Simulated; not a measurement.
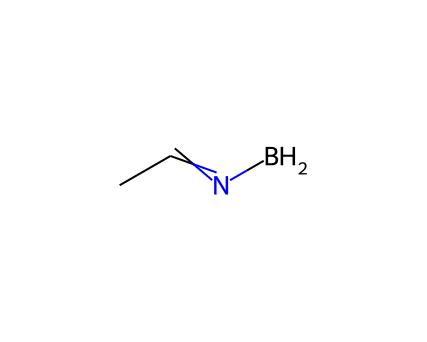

Transcribe the drawing into SMILES.

BN=CC

What is the molecular formula?

C2H6BN.

An optimisation with PBE0-D4/def2-TZVP gave a structure of which point group?

Cs.

More results for the same structure follow; atom numbers are the same in all pictures, views and colours differ. The computed structure is the end point of a PBE0-D4/def2-TZVP optimisation.

## Geometry

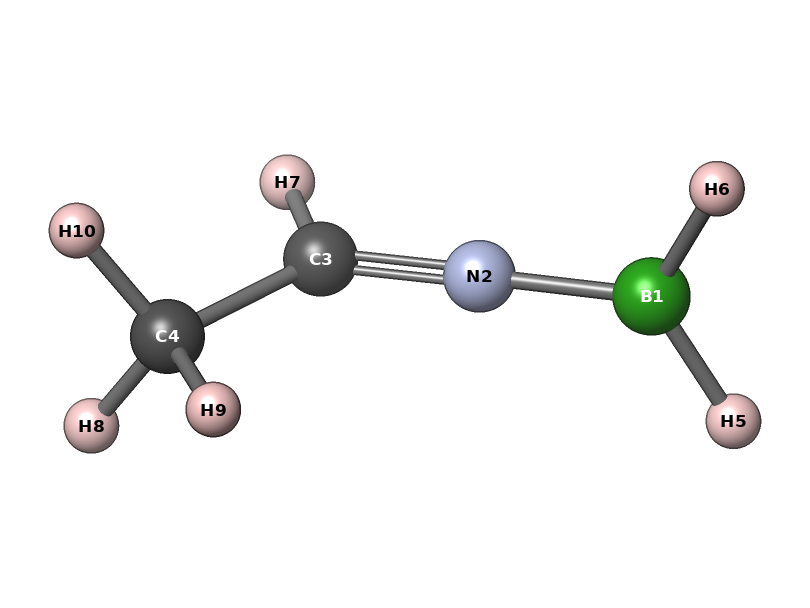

Numbered structure.

How are the neighbours of atom 4 arranged?

C4 has 4 neighbours (C3 at 1.49, H8 at 1.09, H9 at 1.09, H10 at 1.09 Å); the arrangement is tetrahedral.

What is the geometry at B1?

B1 has 3 neighbours (N2 at 1.35, H5 at 1.20, H6 at 1.20 Å); the arrangement is trigonal planar.

How are the neighbours of atom 3 arranged?

C3 has 3 neighbours (N2 at 1.24, C4 at 1.49, H7 at 1.10 Å); the arrangement is trigonal planar.

What is the geometry at N2?

N2 has 2 neighbours (B1 at 1.35, C3 at 1.24 Å); the arrangement is linear.

## Levels of theory compared

Program: an electronic-structure code.

Compare dipole (D) at these levels: B3LYP-D4/def2-TZVPP; PBE-D4/def2-TZVPP; PBE0-D4/def2-TZVP; r2SCAN-D4/def2-TZVPP; ωB97M-V/def2-TZVPP.

| level | dipole (D) |
| --- | --- |
| B3LYP-D4/def2-TZVPP | 2.72 |
| PBE-D4/def2-TZVPP | 2.72 |
| PBE0-D4/def2-TZVP | 2.74 |
| r2SCAN-D4/def2-TZVPP | 2.72 |
| ωB97M-V/def2-TZVPP | 2.79 |

## Vibrations

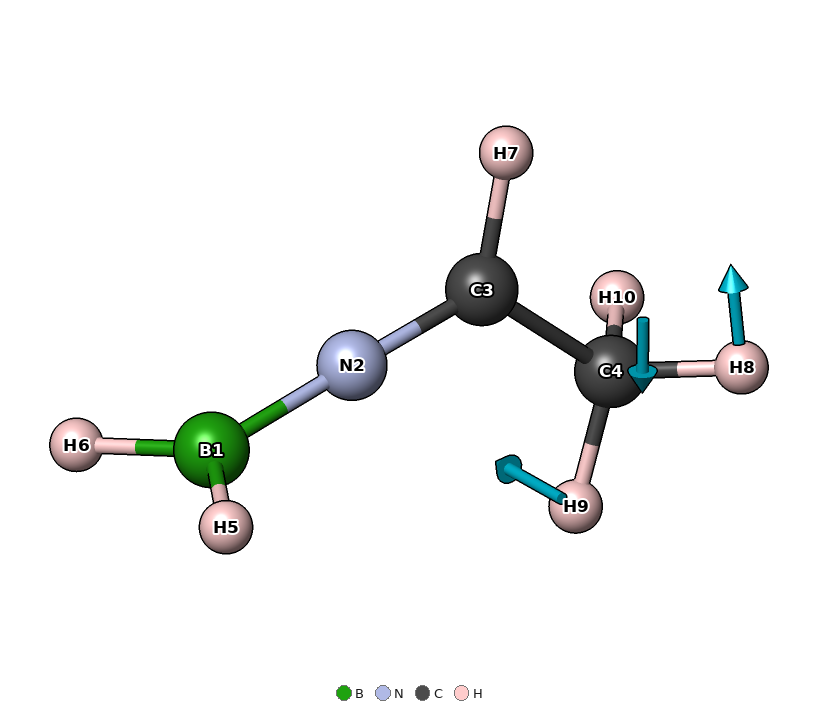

The arrows show one normal mode. Harmonic vibrations computed with RKS PBE0-D4/def2-TZVP at a stationary point of the same level.

What kind of motion is it?

Mostly H–C–H bending.

Estimate its harmonic wavenumber.

1466 cm⁻¹; it is mode 16 of 24 counted from the lowest.

## Charges

The questions are on Mulliken charges. Method: RKS PBE0-D4/def2-TZVP.

List the Mulliken charges.

```
atom  value (e)
  B1      −0.19
  N2       0.04
  C3      −0.06
  C4      −0.30
  H5       0.00
  H6       0.00
  H7       0.11
  H8       0.13
  H9       0.14
 H10       0.13
```

Mulliken values depend strongly on the basis set and can even reverse the polarity of a bond.

Wall-clock times with 10 atoms in the input: PBE-D4/def2-TZVPP single point, 2.1 s; B3LYP-D4/def2-TZVPP single point, 3.6 s; r2SCAN-D4/def2-TZVPP single point, 4 s; wB97M-V/def2-TZVPP single point, 9 s; PBE0-D4/def2-TZVP relaxation, 18 s; PBE0-D4/def2-TZVP vibrational analysis, 1.7 min. They ran on 2 threads of Arm Neoverse V2. Launch command: `dft run in.yaml --threads 2 --pin off --events-out ev --progress --plain --max-ram 4352MiB`. This isn't a like-for-like benchmark. The hosts were shared, and the program was a development build.
